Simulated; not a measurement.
# Molecular dynamics of CH5NSSi (part 1 of 3)

- system: CH5NSSi
- method: RKS PBE/6-31G

It belongs to a series of runs on one base structure; here: dynamics from the highest image of the converged band.

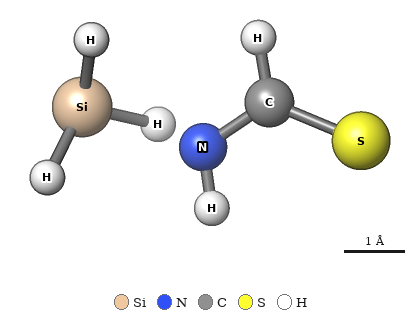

Fig. 1: The input geometry (ball-and-stick view, seen at a tilt). Bond lengths as drawn: C–H 1.10 Å, C–N 1.38 Å, C–S 1.69 Å, H–N 1.03 Å and H–Si 1.53 to 1.68 Å.

## Input file
```yaml
crystal:
  periodic: [false, false, false]
  atoms:
    - { symbol: Si, position_ang: [0.390744, 1.728937, 0.148527] }
    - { symbol: "N", position_ang: [-0.205497, -0.294952, 0.436456] }
    - { symbol: C, position_ang: [-0.463594, -1.218588, -0.55001] }
    - { symbol: S, position_ang: [-0.593061, -2.889661, -0.300441] }
    - { symbol: H, position_ang: [1.036405, 1.55695, -1.224862] }
    - { symbol: H, position_ang: [-0.974845, 0.82489, 0.501264] }
    - { symbol: H, position_ang: [1.5517, 1.714732, 1.142807] }
    - { symbol: H, position_ang: [-0.059087, -0.687609, 1.378116] }
    - { symbol: H, position_ang: [-0.594267, -0.780998, -1.548858] }
basis:
  gaussian: { orbitals: "6-31G" }
hamiltonian:
  xc: pbe
md:
  timestep: 0.5
  n_steps: 200
  ensemble: nve
  temperature: 300.0
  initial_velocities: maxwell_boltzmann
  seed: 8057
```

Machine: 1 thread of Arm Neoverse V2, 112 GiB of memory available, shared host.

Launched with:
```bash
dft run input.yaml --threads 1 --pin off --max-ram 2048MiB --backend cpu --events-out ev --progress --plain --runs-dir out
```

## The program's output
```
Engine: dft, aarch64-unknown-linux-gnu
Functional definition: PBE
  parameter kappa = 0.804
  parameter beta = 0.06672455060314922
  exchange = pbe_x(kappa = kappa, mu = beta*pi^2/3)
  correlation = pbe_c(beta = beta)
751 factors; integrals over basis functions are off by at most 2.2e-4 eV
mean field evaluation 1: about -21299.0176 eV, gradient 4.6e1 eV
mean field evaluation 2: about -21273.1527 eV, gradient 1.0e2 eV
mean field evaluation 4: about -21303.2666 eV, gradient 1.2e1 eV
mean field evaluation 8: about -21303.8816 eV, gradient 1.1e-1 eV
mean field evaluation 16: about -21303.8691 eV, gradient 7.0e-5 eV
mean field -21303.86905448 eV, -782.9027474710 hartree, gradient 7.0e-5 eV, S^2 0.000000; 0 other end points of the search recorded, 0 dependent functions left out
the calculation of the forces begins
reference -21303.86909107 eV, -782.9027488155 hartree; 24, 24 occupied and 30, 30 virtual orbitals, 751 factors
md step     0: t =     0.00 fs  T =   300.0 K  F+E_penalty+E_count = -21303.86905448 eV  E_kin = 0.271446 eV  conserved = -21303.59760848 eV  (26 SCF iters)
these checks for a lower state are left out or cut short: starts, cluster_reference, orbital_swaps, neighbouring_geometries, increment
751 factors; integrals over basis functions are off by at most 2.2e-4 eV
mean field -21303.86637806 eV, -782.9026491144 hartree, gradient 1.5e-5 eV, S^2 0.000000; 0 other end points of the search recorded, 0 dependent functions left out
the calculation of the forces begins
reference -21303.86641466 eV, -782.9026504594 hartree; 24, 24 occupied and 30, 30 virtual orbitals, 751 factors
md step     1: t =     0.50 fs  T =   297.1 K  F+E_penalty+E_count = -21303.86637806 eV  E_kin = 0.268783 eV  conserved = -21303.59759534 eV  (30 SCF iters)
[... from here on the SCF iterations and repeated set-up lines of each step are left out, up to the last step ...]
md step     2: t =     1.00 fs  T =   288.2 K  F+E_penalty+E_count = -21303.85832548 eV  E_kin = 0.260788 eV  conserved = -21303.59753791 eV  (30 SCF iters)
md step     3: t =     1.50 fs  T =   274.5 K  F+E_penalty+E_count = -21303.84583983 eV  E_kin = 0.248389 eV  conserved = -21303.59745108 eV  (30 SCF iters)
md step     4: t =     2.00 fs  T =   257.5 K  F+E_penalty+E_count = -21303.83032278 eV  E_kin = 0.232966 eV  conserved = -21303.59735662 eV  (30 SCF iters)
md step     5: t =     2.50 fs  T =   238.7 K  F+E_penalty+E_count = -21303.81329472 eV  E_kin = 0.216019 eV  conserved = -21303.59727556 eV  (30 SCF iters)
md step     6: t =     3.00 fs  T =   219.8 K  F+E_penalty+E_count = -21303.79607168 eV  E_kin = 0.198853 eV  conserved = -21303.59721893 eV  (29 SCF iters)
md step     7: t =     3.50 fs  T =   201.6 K  F+E_penalty+E_count = -21303.77958599 eV  E_kin = 0.182400 eV  conserved = -21303.59718611 eV  (29 SCF iters)
md step     8: t =     4.00 fs  T =   184.8 K  F+E_penalty+E_count = -21303.76439700 eV  E_kin = 0.167231 eV  conserved = -21303.59716587 eV  (29 SCF iters)
md step     9: t =     4.50 fs  T =   169.9 K  F+E_penalty+E_count = -21303.75085605 eV  E_kin = 0.153711 eV  conserved = -21303.59714492 eV  (30 SCF iters)
md step    10: t =     5.00 fs  T =   157.2 K  F+E_penalty+E_count = -21303.73931101 eV  E_kin = 0.142196 eV  conserved = -21303.59711459 eV  (30 SCF iters)
md step    11: t =     5.50 fs  T =   147.2 K  F+E_penalty+E_count = -21303.73024141 eV  E_kin = 0.133166 eV  conserved = -21303.59707498 eV  (30 SCF iters)
md step    12: t =     6.00 fs  T =   140.6 K  F+E_penalty+E_count = -21303.72426385 eV  E_kin = 0.127231 eV  conserved = -21303.59703334 eV  (30 SCF iters)
md step    13: t =     6.50 fs  T =   138.2 K  F+E_penalty+E_count = -21303.72202094 eV  E_kin = 0.125020 eV  conserved = -21303.59700140 eV  (30 SCF iters)
md step    14: t =     7.00 fs  T =   140.4 K  F+E_penalty+E_count = -21303.72400777 eV  E_kin = 0.127018 eV  conserved = -21303.59698932 eV  (30 SCF iters)
md step    15: t =     7.50 fs  T =   147.4 K  F+E_penalty+E_count = -21303.73041226 eV  E_kin = 0.133409 eV  conserved = -21303.59700349 eV  (29 SCF iters)
md step    16: t =     8.00 fs  T =   159.1 K  F+E_penalty+E_count = -21303.74101897 eV  E_kin = 0.143976 eV  conserved = -21303.59704332 eV  (30 SCF iters)
md step    17: t =     8.50 fs  T =   174.7 K  F+E_penalty+E_count = -21303.75521019 eV  E_kin = 0.158106 eV  conserved = -21303.59710386 eV  (27 SCF iters)
md step    18: t =     9.00 fs  T =   193.3 K  F+E_penalty+E_count = -21303.77205274 eV  E_kin = 0.174877 eV  conserved = -21303.59717602 eV  (29 SCF iters)
md step    19: t =     9.50 fs  T =   213.5 K  F+E_penalty+E_count = -21303.79044847 eV  E_kin = 0.193199 eV  conserved = -21303.59724979 eV  (29 SCF iters)
md step    20: t =    10.00 fs  T =   234.3 K  F+E_penalty+E_count = -21303.80930146 eV  E_kin = 0.211983 eV  conserved = -21303.59731876 eV  (29 SCF iters)
md step    21: t =    10.50 fs  T =   254.5 K  F+E_penalty+E_count = -21303.82764342 eV  E_kin = 0.230262 eV  conserved = -21303.59738190 eV  (30 SCF iters)
md step    22: t =    11.00 fs  T =   273.2 K  F+E_penalty+E_count = -21303.84467004 eV  E_kin = 0.247223 eV  conserved = -21303.59744734 eV  (29 SCF iters)
md step    23: t =    11.50 fs  T =   289.7 K  F+E_penalty+E_count = -21303.85965117 eV  E_kin = 0.262121 eV  conserved = -21303.59753039 eV  (28 SCF iters)
md step    24: t =    12.00 fs  T =   302.9 K  F+E_penalty+E_count = -21303.87173866 eV  E_kin = 0.274093 eV  conserved = -21303.59764529 eV  (28 SCF iters)
md step    25: t =    12.50 fs  T =   311.7 K  F+E_penalty+E_count = -21303.87979336 eV  E_kin = 0.282005 eV  conserved = -21303.59778886 eV  (28 SCF iters)
md step    26: t =    13.00 fs  T =   314.5 K  F+E_penalty+E_count = -21303.88247810 eV  E_kin = 0.284562 eV  conserved = -21303.59791649 eV  (28 SCF iters)
md step    27: t =    13.50 fs  T =   310.6 K  F+E_penalty+E_count = -21303.87893249 eV  E_kin = 0.281000 eV  conserved = -21303.59793276 eV  (28 SCF iters)
md step    28: t =    14.00 fs  T =   301.0 K  F+E_penalty+E_count = -21303.87011859 eV  E_kin = 0.272391 eV  conserved = -21303.59772786 eV  (28 SCF iters)
md step    29: t =    14.50 fs  T =   290.6 K  F+E_penalty+E_count = -21303.86023966 eV  E_kin = 0.262959 eV  conserved = -21303.59728028 eV  (28 SCF iters)
md step    30: t =    15.00 fs  T =   287.3 K  F+E_penalty+E_count = -21303.85675935 eV  E_kin = 0.259995 eV  conserved = -21303.59676477 eV  (28 SCF iters)
md step    31: t =    15.50 fs  T =   299.6 K  F+E_penalty+E_count = -21303.86763125 eV  E_kin = 0.271116 eV  conserved = -21303.59651482 eV  (29 SCF iters)
md step    32: t =    16.00 fs  T =   331.2 K  F+E_penalty+E_count = -21303.89646607 eV  E_kin = 0.299691 eV  conserved = -21303.59677556 eV  (29 SCF iters)
md step    33: t =    16.50 fs  T =   377.6 K  F+E_penalty+E_count = -21303.93914408 eV  E_kin = 0.341679 eV  conserved = -21303.59746486 eV  (28 SCF iters)
md step    34: t =    17.00 fs  T =   427.6 K  F+E_penalty+E_count = -21303.98512119 eV  E_kin = 0.386897 eV  conserved = -21303.59822372 eV  (28 SCF iters)
md step    35: t =    17.50 fs  T =   468.6 K  F+E_penalty+E_count = -21304.02267193 eV  E_kin = 0.423966 eV  conserved = -21303.59870589 eV  (28 SCF iters)
md step    36: t =    18.00 fs  T =   492.1 K  F+E_penalty+E_count = -21304.04406473 eV  E_kin = 0.445281 eV  conserved = -21303.59878381 eV  (43 SCF iters)
md step    37: t =    18.50 fs  T =   496.4 K  F+E_penalty+E_count = -21304.04765315 eV  E_kin = 0.449119 eV  conserved = -21303.59853441 eV  (29 SCF iters)
md step    38: t =    19.00 fs  T =   485.0 K  F+E_penalty+E_count = -21304.03690940 eV  E_kin = 0.438793 eV  conserved = -21303.59811605 eV  (28 SCF iters)
md step    39: t =    19.50 fs  T =   464.7 K  F+E_penalty+E_count = -21304.01811127 eV  E_kin = 0.420442 eV  conserved = -21303.59766946 eV  (28 SCF iters)
md step    40: t =    20.00 fs  T =   443.1 K  F+E_penalty+E_count = -21303.99817580 eV  E_kin = 0.400894 eV  conserved = -21303.59728136 eV  (27 SCF iters)
md step    41: t =    20.50 fs  T =   426.9 K  F+E_penalty+E_count = -21303.98325056 eV  E_kin = 0.386261 eV  conserved = -21303.59699000 eV  (28 SCF iters)
md step    42: t =    21.00 fs  T =   421.3 K  F+E_penalty+E_count = -21303.97802991 eV  E_kin = 0.381223 eV  conserved = -21303.59680699 eV  (28 SCF iters)
md step    43: t =    21.50 fs  T =   429.7 K  F+E_penalty+E_count = -21303.98550108 eV  E_kin = 0.388763 eV  conserved = -21303.59673822 eV  (28 SCF iters)
md step    44: t =    22.00 fs  T =   453.1 K  F+E_penalty+E_count = -21304.00680641 eV  E_kin = 0.410007 eV  conserved = -21303.59679914 eV  (28 SCF iters)
md step    45: t =    22.50 fs  T =   490.7 K  F+E_penalty+E_count = -21304.04099372 eV  E_kin = 0.443974 eV  conserved = -21303.59702002 eV  (28 SCF iters)
md step    46: t =    23.00 fs  T =   538.4 K  F+E_penalty+E_count = -21304.08458987 eV  E_kin = 0.487156 eV  conserved = -21303.59743378 eV  (28 SCF iters)
md step    47: t =    23.50 fs  T =   589.2 K  F+E_penalty+E_count = -21304.13119628 eV  E_kin = 0.533156 eV  conserved = -21303.59804035 eV  (28 SCF iters)
md step    48: t =    24.00 fs  T =   633.2 K  F+E_penalty+E_count = -21304.17166152 eV  E_kin = 0.572915 eV  conserved = -21303.59874611 eV  (28 SCF iters)
md step    49: t =    24.50 fs  T =   659.2 K  F+E_penalty+E_count = -21304.19572591 eV  E_kin = 0.596424 eV  conserved = -21303.59930146 eV  (28 SCF iters)
md step    50: t =    25.00 fs  T =   659.4 K  F+E_penalty+E_count = -21304.19593435 eV  E_kin = 0.596610 eV  conserved = -21303.59932444 eV  (29 SCF iters)
md step    51: t =    25.50 fs  T =   635.1 K  F+E_penalty+E_count = -21304.17318681 eV  E_kin = 0.574644 eV  conserved = -21303.59854254 eV  (29 SCF iters)
md step    52: t =    26.00 fs  T =   600.1 K  F+E_penalty+E_count = -21304.14021636 eV  E_kin = 0.543015 eV  conserved = -21303.59720110 eV  (28 SCF iters)
md step    53: t =    26.50 fs  T =   576.0 K  F+E_penalty+E_count = -21304.11738162 eV  E_kin = 0.521216 eV  conserved = -21303.59616542 eV  (28 SCF iters)
md step    54: t =    27.00 fs  T =   578.8 K  F+E_penalty+E_count = -21304.11998600 eV  E_kin = 0.523735 eV  conserved = -21303.59625103 eV  (28 SCF iters)
md step    55: t =    27.50 fs  T =   607.2 K  F+E_penalty+E_count = -21304.14675096 eV  E_kin = 0.549382 eV  conserved = -21303.59736892 eV  (28 SCF iters)
md step    56: t =    28.00 fs  T =   643.6 K  F+E_penalty+E_count = -21304.18102255 eV  E_kin = 0.582381 eV  conserved = -21303.59864173 eV  (28 SCF iters)
md step    57: t =    28.50 fs  T =   667.4 K  F+E_penalty+E_count = -21304.20322543 eV  E_kin = 0.603919 eV  conserved = -21303.59930643 eV  (28 SCF iters)
md step    58: t =    29.00 fs  T =   666.5 K  F+E_penalty+E_count = -21304.20228937 eV  E_kin = 0.603071 eV  conserved = -21303.59921876 eV  (28 SCF iters)
md step    59: t =    29.50 fs  T =   640.8 K  F+E_penalty+E_count = -21304.17847190 eV  E_kin = 0.579814 eV  conserved = -21303.59865804 eV  (28 SCF iters)
md step    60: t =    30.00 fs  T =   598.7 K  F+E_penalty+E_count = -21304.13967417 eV  E_kin = 0.541710 eV  conserved = -21303.59796426 eV  (29 SCF iters)
md step    61: t =    30.50 fs  T =   551.5 K  F+E_penalty+E_count = -21304.09638333 eV  E_kin = 0.499026 eV  conserved = -21303.59735745 eV  (30 SCF iters)
md step    62: t =    31.00 fs  T =   509.7 K  F+E_penalty+E_count = -21304.05812279 eV  E_kin = 0.461190 eV  conserved = -21303.59693295 eV  (30 SCF iters)
md step    63: t =    31.50 fs  T =   480.8 K  F+E_penalty+E_count = -21304.03174184 eV  E_kin = 0.435027 eV  conserved = -21303.59671486 eV  (30 SCF iters)
md step    64: t =    32.00 fs  T =   468.8 K  F+E_penalty+E_count = -21304.02084486 eV  E_kin = 0.424137 eV  conserved = -21303.59670767 eV  (30 SCF iters)
md step    65: t =    32.50 fs  T =   473.8 K  F+E_penalty+E_count = -21304.02562220 eV  E_kin = 0.428700 eV  conserved = -21303.59692262 eV  (30 SCF iters)
md step    66: t =    33.00 fs  T =   492.2 K  F+E_penalty+E_count = -21304.04268636 eV  E_kin = 0.445311 eV  conserved = -21303.59737571 eV  (30 SCF iters)
md step    67: t =    33.50 fs  T =   516.0 K  F+E_penalty+E_count = -21304.06495405 eV  E_kin = 0.466902 eV  conserved = -21303.59805210 eV  (51 SCF iters)
md step    68: t =    34.00 fs  T =   534.1 K  F+E_penalty+E_count = -21304.08212718 eV  E_kin = 0.483291 eV  conserved = -21303.59883618 eV  (29 SCF iters)
md step    69: t =    34.50 fs  T =   534.2 K  F+E_penalty+E_count = -21304.08280114 eV  E_kin = 0.483367 eV  conserved = -21303.59943411 eV  (28 SCF iters)
md step    70: t =    35.00 fs  T =   508.1 K  F+E_penalty+E_count = -21304.05915333 eV  E_kin = 0.459750 eV  conserved = -21303.59940344 eV  (30 SCF iters)
md step    71: t =    35.50 fs  T =   458.6 K  F+E_penalty+E_count = -21304.01341254 eV  E_kin = 0.414965 eV  conserved = -21303.59844764 eV  (30 SCF iters)
md step    72: t =    36.00 fs  T =   402.9 K  F+E_penalty+E_count = -21303.96149907 eV  E_kin = 0.364582 eV  conserved = -21303.59691717 eV  (30 SCF iters)
md step    73: t =    36.50 fs  T =   365.9 K  F+E_penalty+E_count = -21303.92697063 eV  E_kin = 0.331081 eV  conserved = -21303.59588918 eV  (30 SCF iters)
md step    74: t =    37.00 fs  T =   363.5 K  F+E_penalty+E_count = -21303.92513123 eV  E_kin = 0.328885 eV  conserved = -21303.59624630 eV  (30 SCF iters)
md step    75: t =    37.50 fs  T =   390.0 K  F+E_penalty+E_count = -21303.95055394 eV  E_kin = 0.352886 eV  conserved = -21303.59766794 eV  (30 SCF iters)
md step    76: t =    38.00 fs  T =   422.8 K  F+E_penalty+E_count = -21303.98160839 eV  E_kin = 0.382602 eV  conserved = -21303.59900652 eV  (32 SCF iters)
md step    77: t =    38.50 fs  T =   439.3 K  F+E_penalty+E_count = -21303.99696221 eV  E_kin = 0.397482 eV  conserved = -21303.59948057 eV  (32 SCF iters)
md step    78: t =    39.00 fs  T =   429.4 K  F+E_penalty+E_count = -21303.98762026 eV  E_kin = 0.388498 eV  conserved = -21303.59912195 eV  (32 SCF iters)
md step    79: t =    39.50 fs  T =   396.8 K  F+E_penalty+E_count = -21303.95740225 eV  E_kin = 0.359032 eV  conserved = -21303.59837063 eV  (32 SCF iters)
md step    80: t =    40.00 fs  T =   352.8 K  F+E_penalty+E_count = -21303.91685035 eV  E_kin = 0.319233 eV  conserved = -21303.59761759 eV  (33 SCF iters)
md step    81: t =    40.50 fs  T =   309.7 K  F+E_penalty+E_count = -21303.87724492 eV  E_kin = 0.280193 eV  conserved = -21303.59705238 eV  (33 SCF iters)
md step    82: t =    41.00 fs  T =   277.0 K  F+E_penalty+E_count = -21303.84736985 eV  E_kin = 0.250653 eV  conserved = -21303.59671666 eV  (35 SCF iters)
md step    83: t =    41.50 fs  T =   260.8 K  F+E_penalty+E_count = -21303.83254379 eV  E_kin = 0.235953 eV  conserved = -21303.59659056 eV  (40 SCF iters)
md step    84: t =    42.00 fs  T =   263.0 K  F+E_penalty+E_count = -21303.83466481 eV  E_kin = 0.237962 eV  conserved = -21303.59670322 eV  (42 SCF iters)
md step    85: t =    42.50 fs  T =   281.4 K  F+E_penalty+E_count = -21303.85169604 eV  E_kin = 0.254618 eV  conserved = -21303.59707756 eV  (34 SCF iters)
md step    86: t =    43.00 fs  T =   309.7 K  F+E_penalty+E_count = -21303.87781325 eV  E_kin = 0.280181 eV  conserved = -21303.59763202 eV  (34 SCF iters)
md step    87: t =    43.50 fs  T =   338.3 K  F+E_penalty+E_count = -21303.90439916 eV  E_kin = 0.306069 eV  conserved = -21303.59833058 eV  (34 SCF iters)
md step    88: t =    44.00 fs  T =   355.9 K  F+E_penalty+E_count = -21303.92101316 eV  E_kin = 0.322020 eV  conserved = -21303.59899278 eV  (31 SCF iters)
md step    89: t =    44.50 fs  T =   352.7 K  F+E_penalty+E_count = -21303.91841423 eV  E_kin = 0.319133 eV  conserved = -21303.59928154 eV  (30 SCF iters)
md step    90: t =    45.00 fs  T =   325.9 K  F+E_penalty+E_count = -21303.89372209 eV  E_kin = 0.294888 eV  conserved = -21303.59883400 eV  (31 SCF iters)
md step    91: t =    45.50 fs  T =   284.9 K  F+E_penalty+E_count = -21303.85543623 eV  E_kin = 0.257807 eV  conserved = -21303.59762953 eV  (31 SCF iters)
md step    92: t =    46.00 fs  T =   250.4 K  F+E_penalty+E_count = -21303.82290199 eV  E_kin = 0.226573 eV  conserved = -21303.59632866 eV  (31 SCF iters)
md step    93: t =    46.50 fs  T =   243.2 K  F+E_penalty+E_count = -21303.81602070 eV  E_kin = 0.220083 eV  conserved = -21303.59593730 eV  (31 SCF iters)
md step    94: t =    47.00 fs  T =   269.5 K  F+E_penalty+E_count = -21303.84067542 eV  E_kin = 0.243868 eV  conserved = -21303.59680776 eV  (30 SCF iters)
md step    95: t =    47.50 fs  T =   315.6 K  F+E_penalty+E_count = -21303.88377399 eV  E_kin = 0.285555 eV  conserved = -21303.59821876 eV  (29 SCF iters)
md step    96: t =    48.00 fs  T =   358.5 K  F+E_penalty+E_count = -21303.92352690 eV  E_kin = 0.324355 eV  conserved = -21303.59917148 eV  (29 SCF iters)
md step    97: t =    48.50 fs  T =   381.2 K  F+E_penalty+E_count = -21303.94415244 eV  E_kin = 0.344881 eV  conserved = -21303.59927172 eV  (29 SCF iters)
md step    98: t =    49.00 fs  T =   379.8 K  F+E_penalty+E_count = -21303.94242427 eV  E_kin = 0.343664 eV  conserved = -21303.59875993 eV  (29 SCF iters)
md step    99: t =    49.50 fs  T =   361.1 K  F+E_penalty+E_count = -21303.92482907 eV  E_kin = 0.326770 eV  conserved = -21303.59805892 eV  (29 SCF iters)
md step   100: t =    50.00 fs  T =   336.0 K  F+E_penalty+E_count = -21303.90143369 eV  E_kin = 0.303975 eV  conserved = -21303.59745886 eV  (62 SCF iters)
md step   101: t =    50.50 fs  T =   314.1 K  F+E_penalty+E_count = -21303.88131044 eV  E_kin = 0.284246 eV  conserved = -21303.59706408 eV  (29 SCF iters)
md step   102: t =    51.00 fs  T =   302.5 K  F+E_penalty+E_count = -21303.87062288 eV  E_kin = 0.273747 eV  conserved = -21303.59687573 eV  (28 SCF iters)
md step   103: t =    51.50 fs  T =   304.5 K  F+E_penalty+E_count = -21303.87235862 eV  E_kin = 0.275484 eV  conserved = -21303.59687470 eV  (28 SCF iters)
md step   104: t =    52.00 fs  T =   319.9 K  F+E_penalty+E_count = -21303.88650592 eV  E_kin = 0.289447 eV  conserved = -21303.59705922 eV  (28 SCF iters)
md step   105: t =    52.50 fs  T =   345.5 K  F+E_penalty+E_count = -21303.91008640 eV  E_kin = 0.312647 eV  conserved = -21303.59743958 eV  (28 SCF iters)
md step   106: t =    53.00 fs  T =   374.8 K  F+E_penalty+E_count = -21303.93711178 eV  E_kin = 0.339110 eV  conserved = -21303.59800177 eV  (27 SCF iters)
```

Timing: the PBE/6-31G dynamics run behind this (9 atoms in its input) needed 7.1 min of wall time on one thread of Arm Neoverse V2. The machine was shared with other jobs. The program was a development build.
